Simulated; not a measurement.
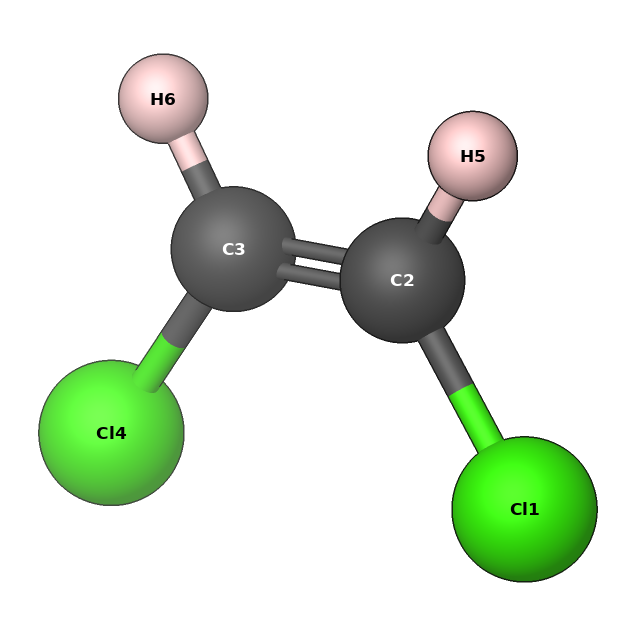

Atoms fade into the background with distance from the viewer. The geometry was computed by an optimisation with PBE-D4/def2-SVP. No frequency run is at hand to confirm it as a minimum.

> Find the stereocentres and stereogenic double bonds.

Double bonds: C2=C3.

> Assign CIP descriptors.

C2=C3: Z.

Cost: the run behind this (6 atoms in its input) needed 1.6 s on 4 threads of Arm Neoverse V2. The host was shared, and the program was a development build.
